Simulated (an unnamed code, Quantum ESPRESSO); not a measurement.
# blue phosphorene, 2 layers, AB stacking: the dipole at a withheld member of a series

Method. Quantum ESPRESSO 7.5, PBE, GBRV ultrasoft. Cell and atoms are relaxed without a field with a D3(BJ) correction and then held. Sawtooth field with dipole correction, 17 Å of vacuum in the starting cell, Fermi-Dirac smearing of 0.002 Ry; bands along a path at each field. The series steps the field along the normal.

| field along the normal | dipole (e Å) |
| --- | --- |
| 0 V/Å | 0.0000 |
| 0.05 V/Å | 0.0193 |
| 0.1 V/Å | 0.0385 |
| 0.2 V/Å | 0.0771 |
| 0.3 V/Å | 0.1158 |

**Question.** What is the dipole at 0.4 V/Å?

**Worked estimate.** The rows at 0.2 V/Å and 0.3 V/Å give a slope of (0.1158 − (0.0771))/(0.3 − (0.2)) = 0.387, so a straight line gives 0.1545 e Å. A parabola through these and the row at 0.1 V/Å gives 0.1546 e Å.

**The withheld run.** 0.1546 e Å. The line misses by −0.0001 and the parabola by 0.0000 e Å. Both misses are under 5 % of the step from the nearer row.

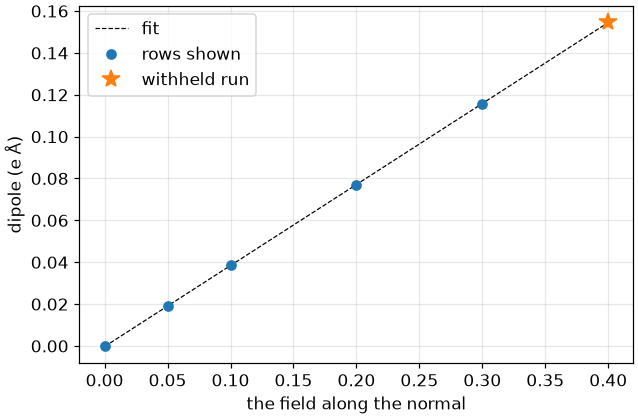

The rows shown, the fit and the withheld run.

Caveats: Ions are held; semilocal gaps are too small; in strong fields empty levels can belong to the vacuum; one stacking. Members without a usable value, or on the other side of zero field or charge, are not listed.

Measured cost of this study's runs, whether or not they are used above (PBE, P, 4 atoms), all on 4 MPI ranks of Arm Neoverse V1, shared host:

| program | run | k-mesh | cutoff | runs | wall time |
| --- | --- | --- | --- | --- | --- |
| Quantum ESPRESSO's pw.x | SCF | 12×12×1 | 40 Ry | 11 | 39 to 63 s each |
| Quantum ESPRESSO's pp.x | post-processing | – | – | 11 | 0.78 to 0.79 s each |
| Quantum ESPRESSO's pw.x | bands at fixed density | – | 40 Ry | 11 | 22 to 24 s each |

Each time is that of one step. Some steps read the files of earlier runs, which need not all be listed here.
